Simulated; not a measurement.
**Single-point calculation, with input and output: PaF4 (part 1 of 3)**

System: PaF4 (I4/mmm, 5 atoms in the cell).
Method: DFT PBEsol+U, spin-orbit coupling, plane waves, PAW, Ueff = 8 eV on Pa atom 1 f.

The structure was built on a prototype by a generator; it need not be a known phase. The run did not end well. It belongs to a series of runs on one base structure; here: spin-orbit coupling, direction held.

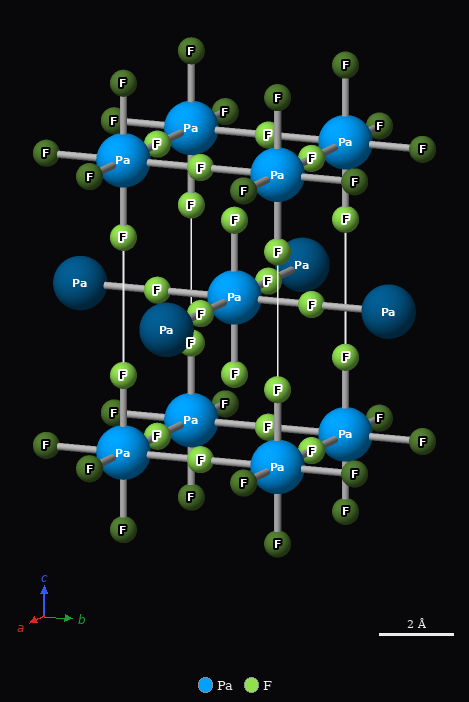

**Figure 1.** The structure (ball-and-stick view of the cell 2 times as large as that of the calculation, set on its symmetry axes, seen slightly off an axis; neighbours outside the cell are drawn fainter).

Input:
```yaml
crystal:
  lattice:
    - [-2.2871899852, 2.2871899852, 4.0579790746]
    - [2.2871899852, -2.2871899852, 4.0579790746]
    - [2.2871899852, 2.2871899852, -4.0579790746]
  atoms:
    - { symbol: Pa, position: [0.0, 0.0, 0.0], spin: 1.0, spin_axis: [0.57735, 0.57735, 0.57735] }
    - { symbol: F, position: [0.5, 0.0, 0.5] }
    - { symbol: F, position: [0.0, 0.5, 0.5] }
    - { symbol: F, position: [0.2638778683, 0.2638778683, 0.0] }
    - { symbol: F, position: [0.7361221317, 0.7361221317, 0.0] }
basis:
  ecutwfc: 420
  ecutrho_ratio: 4
kpoints:
  mp_grid: { grid: [6, 6, 6] }
hamiltonian:
  xc: pbesol
  hubbard:
    sites:
      - { site: 0, l: f, u_eff: 8.0, starting_ns: [{ occupation_matrix: s0 }] }
    occupation_matrices:
      s0:
        spinor_matrix:
          - [[0.02, 0.0], [0.0, 0.0], [0.0, 0.0], [0.0, 0.0], [0.0, 0.0], [0.0, 0.0], [0.0, 0.0], [0.0, 0.0], [0.0, 0.0], [0.0, 0.0], [0.0, 0.0], [0.0, 0.0], [0.0, 0.0], [0.0, 0.0]]
          - [[0.0, 0.0], [0.02, 0.0], [0.0, 0.0], [0.0, 0.0], [0.0, 0.0], [0.0, 0.0], [0.0, 0.0], [0.0, 0.0], [0.0, 0.0], [0.0, 0.0], [0.0, 0.0], [0.0, 0.0], [0.0, 0.0], [0.0, 0.0]]
          - [[0.0, 0.0], [0.0, 0.0], [0.02, 0.0], [0.0, 0.0], [0.0, 0.0], [0.0, 0.0], [0.0, 0.0], [0.0, 0.0], [0.0, 0.0], [0.0, 0.0], [0.0, 0.0], [0.0, 0.0], [0.0, 0.0], [0.0, 0.0]]
          - [[0.0, 0.0], [0.0, 0.0], [0.0, 0.0], [0.02, 0.0], [0.0, 0.0], [0.0, 0.0], [0.0, 0.0], [0.0, 0.0], [0.0, 0.0], [0.0, 0.0], [0.0, 0.0], [0.0, 0.0], [0.0, 0.0], [0.0, 0.0]]
          - [[0.0, 0.0], [0.0, 0.0], [0.0, 0.0], [0.0, 0.0], [0.76924, 0.0], [0.0, 0.0], [0.0, 0.0], [0.0, 0.0], [0.0, 0.0], [0.0, 0.0], [0.0, 0.0], [0.27424, -0.27424], [0.0, 0.0], [0.0, 0.0]]
          - [[0.0, 0.0], [0.0, 0.0], [0.0, 0.0], [0.0, 0.0], [0.0, 0.0], [0.02, 0.0], [0.0, 0.0], [0.0, 0.0], [0.0, 0.0], [0.0, 0.0], [0.0, 0.0], [0.0, 0.0], [0.0, 0.0], [0.0, 0.0]]
          - [[0.0, 0.0], [0.0, 0.0], [0.0, 0.0], [0.0, 0.0], [0.0, 0.0], [0.0, 0.0], [0.02, 0.0], [0.0, 0.0], [0.0, 0.0], [0.0, 0.0], [0.0, 0.0], [0.0, 0.0], [0.0, 0.0], [0.0, 0.0]]
          - [[0.0, 0.0], [0.0, 0.0], [0.0, 0.0], [0.0, 0.0], [0.0, 0.0], [0.0, 0.0], [0.0, 0.0], [0.02, 0.0], [0.0, 0.0], [0.0, 0.0], [0.0, 0.0], [0.0, 0.0], [0.0, 0.0], [0.0, 0.0]]
          - [[0.0, 0.0], [0.0, 0.0], [0.0, 0.0], [0.0, 0.0], [0.0, 0.0], [0.0, 0.0], [0.0, 0.0], [0.0, 0.0], [0.02, 0.0], [0.0, 0.0], [0.0, 0.0], [0.0, 0.0], [0.0, 0.0], [0.0, 0.0]]
          - [[0.0, 0.0], [0.0, 0.0], [0.0, 0.0], [0.0, 0.0], [0.0, 0.0], [0.0, 0.0], [0.0, 0.0], [0.0, 0.0], [0.0, 0.0], [0.02, 0.0], [0.0, 0.0], [0.0, 0.0], [0.0, 0.0], [0.0, 0.0]]
          - [[0.0, 0.0], [0.0, 0.0], [0.0, 0.0], [0.0, 0.0], [0.0, 0.0], [0.0, 0.0], [0.0, 0.0], [0.0, 0.0], [0.0, 0.0], [0.0, 0.0], [0.02, 0.0], [0.0, 0.0], [0.0, 0.0], [0.0, 0.0]]
          - [[0.0, 0.0], [0.0, 0.0], [0.0, 0.0], [0.0, 0.0], [0.27424, 0.27424], [0.0, 0.0], [0.0, 0.0], [0.0, 0.0], [0.0, 0.0], [0.0, 0.0], [0.0, 0.0], [0.22076, 0.0], [0.0, 0.0], [0.0, 0.0]]
          - [[0.0, 0.0], [0.0, 0.0], [0.0, 0.0], [0.0, 0.0], [0.0, 0.0], [0.0, 0.0], [0.0, 0.0], [0.0, 0.0], [0.0, 0.0], [0.0, 0.0], [0.0, 0.0], [0.0, 0.0], [0.02, 0.0], [0.0, 0.0]]
          - [[0.0, 0.0], [0.0, 0.0], [0.0, 0.0], [0.0, 0.0], [0.0, 0.0], [0.0, 0.0], [0.0, 0.0], [0.0, 0.0], [0.0, 0.0], [0.0, 0.0], [0.0, 0.0], [0.0, 0.0], [0.0, 0.0], [0.02, 0.0]]
    ns_hold: { iters: 8 }
scf:
  occupations: { method: gaussian, width: 0.05 }
  lower_state_search: "off"
  max_iter: 150
output:
  forces: true
  stress: true
  eigenvalues: true
  populations: true
  hubbard: { sites: [{ site: 0, l: f }] }
magnetization:
  noncollinear: true
  spin_orbit: true
  spin_locking: { lock_directions: true }
```

Run as:
```bash
dft run input.yaml --threads 4 --pin off --max-ram 6144MiB --backend cpu --events-out ev --progress --plain --runs-dir out
```

Log:
```
Warning: output.stress: scf.convergence.dr2_threshold = 1e-7 eV (the SCF's general default) is looser than the 5e-10 eV advised for a printed stress (1e-10 eV for each atom of the cell: 5). What an SCF threshold leaves in a stress goes as its square root, and in the free energy as the threshold itself, and one threshold admits the most on a small cell: of the crystals measured, under no hybrid functional and no lock of the moments, on runs that ended without the residual-converged pass, on stresses that held no estimate of that error, the worst erred by over 100 MPa in a component at 1e-7 eV an atom and by under 5 at 1e-10. Set scf.convergence.dr2_threshold to 5e-10 eV or tighter. The threshold is an SCF's pass mark: one that does not reach it within its budget of iterations ends unconverged, or closes short of it on a stop that the run arms, and scf.convergence.dr2_threshold's page says what that costs each kind of run
Warning: output.stress: the lock of the moments that magnetization.spin_locking holds to the close lets an SCF meet its threshold on dr2 anywhere within the lock's freeze window, and the stress can move with the moments there: no threshold on dr2 bounds that. The window is the square root of the freeze energy over magnetization.spin_locking.lambda. Set magnetization.spin_locking.freeze_energy_tol to 1e-7 of magnetization.spin_locking.lambda or tighter (1e-7 eV at magnetization.spin_locking.lambda's default), and hold the SCF's own gates tight with it: the threshold on dr2 and, on a non-collinear run, whose gate on the magnetisation can be let go, scf.convergence.magnetization_residual_energy_tol, under 2e-7 eV over the cell's volume in cubic angstroms (a run under these bars is not thereby shown to hold its stress)
Pa: projections on atomic orbitals take those of the free atom [Xe 4f14 5d10] 5f2 6s2 6p6 6d1 7s2, of charge +0.00 (hamiltonian.pseudopotentials.projection_atoms); the dataset's partial waves leave at most 6.3e-5 of an orbital's norm unspanned inside its sphere
F: projections on atomic orbitals take those of the free atom [He] 2s2 2p5, of charge +0.00 (hamiltonian.pseudopotentials.projection_atoms); the dataset's partial waves leave at most 2.6e-12 of an orbital's norm unspanned inside its sphere
band count auto-derived: 60, from the close of a first SCF at 52 (N_el = 41.0; filled up to band 41; 52 by the electrons, moments and atoms)
Engine: dft, x86_64-unknown-linux-gnu
Pseudopotentials: kind: paw_fr
Pseudopotential: Pa, paw_fr, valence charge 13, recommended cutoff 420 eV (normal), Pa.paw#standard-fr
Pseudopotential: F, paw_fr, valence charge 7, recommended cutoff 420 eV (normal), F.paw#standard-fr
Functional definition: PBEsol
  exchange = pbesol_x
  correlation = pbesol_c
Crystal: 5 atoms, lattice volume = 84.913 Å³
Basis set: ecut = 420 eV, 1669 PW (Γ), exchange–correlation on 72×72×72 points (8 copies of the dense FFT grid, shifted against one another)
Bands: 52, of which v1, the nominal top of the filled ones, is band 41 counted from 1 (40 counted from 0)
Symmetry: 2 space group operations + 2 with time reversal
Magnetic group: BNS 12.62 (UNI 69), of the structure as read, at distance tolerance 4.4e-5 Å
k-points: 68 of 216 (time reversal used)
Projection manifold: j_resolved (fully-relativistic pseudo-atomic orbitals)
Non-local potential: Pa, projectors of the file, l = 0: 3, l = 1: 4, l = 2: 4, l = 3: 6
Non-local potential: F, projectors of the file, l = 0: 2, l = 1: 4, l = 2: 2
PAW form: soft (Blöchl's): semilocal exchange-correlation on the pseudo side does not see the compensation charge
PAW frozen core: Pa, regenerated for the run's functional, and the local potential with it (the file was generated under x = pbe(κ = 0.804, μ = 0.2195149727645171), c = pbe(β = 0.06672455060314922))
PAW frozen core: F, regenerated for the run's functional, and the local potential with it (the file was generated under x = pbe(κ = 0.804, μ = 0.2195149727645171), c = pbe(β = 0.06672455060314922))
PAW one-centre angular grid: Pa, 590 points (default); XC on 64 Gauss nodes
PAW one-centre angular grid: F, 110 points (default); XC on 64 Gauss nodes
Initial density: superposition of atomic densities (chi_scale 0.1, normalization cell, long waves kept (reshape's long-wave potential 0.00 eV rms))
Starting moments: Σ|m| = 1 μB on 1 of 5 sites
Initial wavefunctions: pseudopotential atomic-orbital guess
Functional: x = pbesol(κ = 0.804, μ = 0.12345679012345678), c = pbesol(β = 0.046)
```

The run behind this (5 atoms in its input) was stopped at its time limit after 3.6 min of wall time on 4 threads of Intel Xeon Platinum 8223CL (Skylake/Cascade Lake), with a peak memory of 1.3 GiB. The host was shared with other jobs. The program was a development build.
